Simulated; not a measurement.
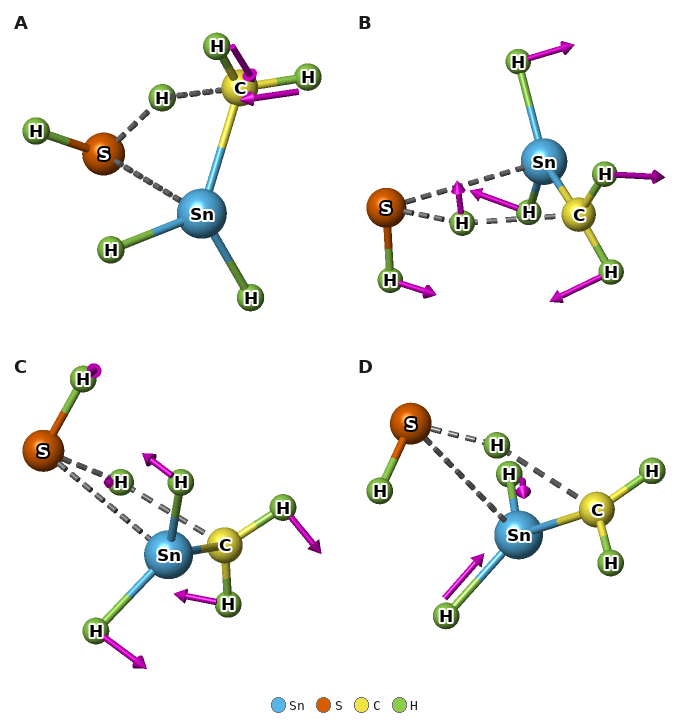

4 normal modes of one molecule or complex, as arrows. Broken sticks mark bonds that form or break. Harmonic vibrations computed with RKS PBE0-D4/def2-TZVP, core potentials on Sn at a stationary point of the same level. It is a saddle point of order 1.

**Match the panels to the wavenumbers 231 cm⁻¹, 550 cm⁻¹, 1927 cm⁻¹, 3120 cm⁻¹.**

A: 3120 cm⁻¹
B: 231 cm⁻¹
C: 550 cm⁻¹
D: 1927 cm⁻¹

Run time: the PBE0-D4/def2-TZVP vibrational analysis behind this (9 atoms in its input) took 79 s of wall time on 4 threads of Arm Neoverse V2. The host was shared with other jobs. The program was a development build.
